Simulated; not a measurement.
## Electronic structure of CLiO3 (charge −1, triplet) in real space

The calculation's input:

```
crystal:
  periodic: [false, false, false]
  atoms:
    - {symbol: C, position_ang: [-0.110867, -1.870469, -0.136562]}
    - {symbol: Li, position_ang: [1.303808, -1.542777, 1.671152]}
    - {symbol: O, position_ang: [-0.896421, -2.054370, -1.137620]}
    - {symbol: O, position_ang: [1.012480, -2.435619, -0.141247]}
    - {symbol: O, position_ang: [-0.498739, -1.133291, 0.805478]}
basis:
  gaussian:
    orbitals: def2-TZVPD
hamiltonian:
  xc: {name: PBE0}
magnetization:
  spin_polarized: true
  initial_magnetization: 2
output:
  forces: true
  orbitals: {seedname: orbitals}
total_charge: -1
```

Command:

```sh
dft run input.yaml --threads 1 --pin off --max-ram 2610MiB --events-out events.jsonl --progress --plain --runs-dir runs
```

Geometry: PBE0-D3(BJ)/def2-SVPD; the highest occupied orbital lies above zero, a sign that basis and functional describe the outermost electron poorly.

These are results of isolated molecule in a Gaussian basis; Kohn-Sham density functional theory, functional PBE0, not measurements.

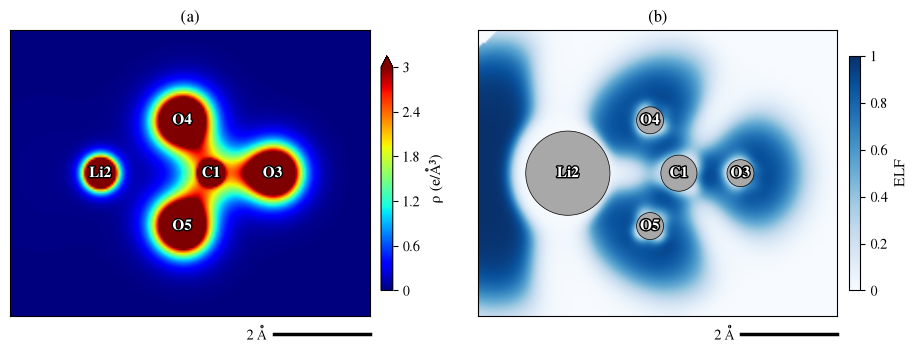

Figure 1. (a) electron density; (b) ELF on the molecular plane. Grey discs cover the atomic cores in the ELF map.

Read the bonding off the picture.

Answer.
- Atoms in the plane: C, Li and O.
- C–O (1.26 Å): ρ at the midpoint is about 3 e/Å³; the ELF peaks at about 0.85 between the atoms (a short, strongly polar bond).
- Li–O (2.04 Å): ρ is about 0.3 e/Å³ halfway; the ELF peaks at about 0.85 in the valence shell of O, 0.6 Å from its nucleus, and falls to about 0 next to Li: a closed-shell, largely ionic contact.
- C–Li (2.32 Å): the density is about 0.25 e/Å³ at the midpoint; the ELF is about 0.10 at the midpoint.
- The ELF also peaks beside O3, away from the bonds: non-bonding electrons, paired or unpaired.

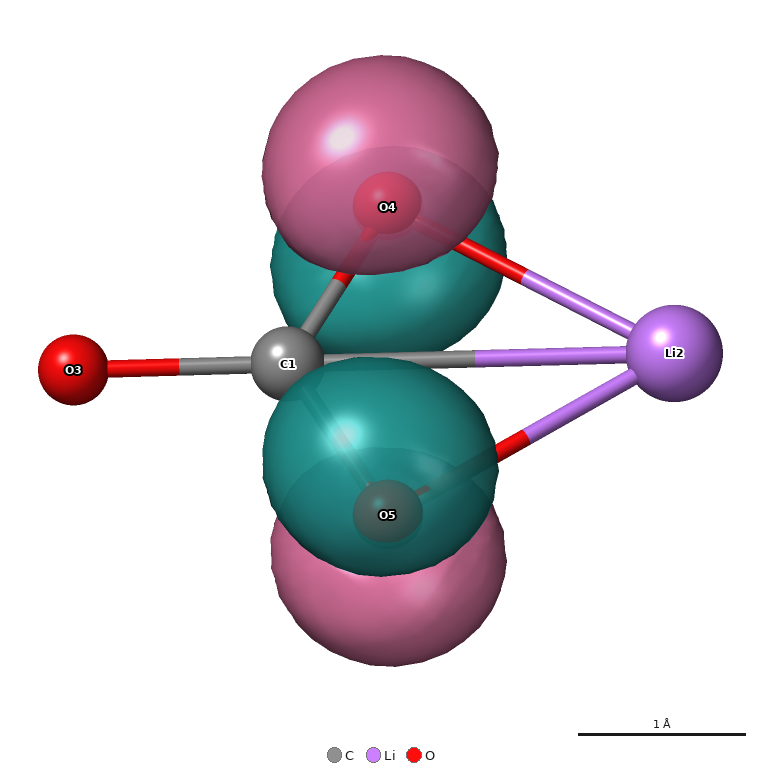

Figure 2. The HOMO−1 (β) at ±0.2 Å⁻³ᐟ² (teal and pink are the two phases), seen at a tilt.

What is the character of this orbital?

Answer. It lies mainly on O4 (about 45 %) and O5 (about 45 %); it changes sign across the molecular plane (π type). Its energy is −4.76 eV.

Run time: the run behind this (5 atoms in its input) took 18 s on one thread of AMD EPYC (Zen 3). The host was shared, so the time is rough. The program was a development build.
